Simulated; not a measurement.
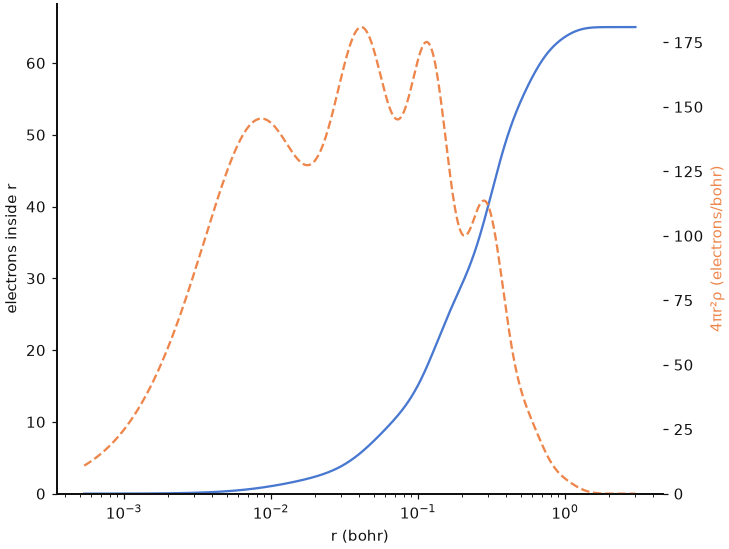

Np²⁸⁺ (Z = 93, 65 electrons); electrons: [Xe] 4f9 6s2 (4f5/2: 6, 4f7/2: 3). All numbers are computed, not measured: Dirac Kohn-Sham, LDA (Slater exchange, Perdew-Wang correlation), spin-unpolarised, spherical densities, point nucleus (the in-house radial solver).

```
Z 93
configuration [Xe] 4f9 6s2
relativity Dirac
functional lda,pw
spin unpolarised
j_filling energy
nucleus point
c 137.035999084
```

Launched within a batch that task.json describes:
```bash
python run_ks.py task.json out
```

The plot shows the number of electrons inside radius r (solid) and the radial density 4πr²ρ (dashed).

**Read the plot.**

The count levels off at 65 electrons. Half of them lie within 0.232 bohr, 90 % within 0.618 bohr and 99 % within 1.16 bohr. The radial density has minima at 0.0178, 0.0726 and 0.209 bohr, where the count stands at 2.1, 10.8 and 30.1; these part the shells that the density resolves.

Time and hardware: the run behind this took 0.16 s on one thread of Arm Neoverse V1. The host was shared with other jobs, which can slow a run.
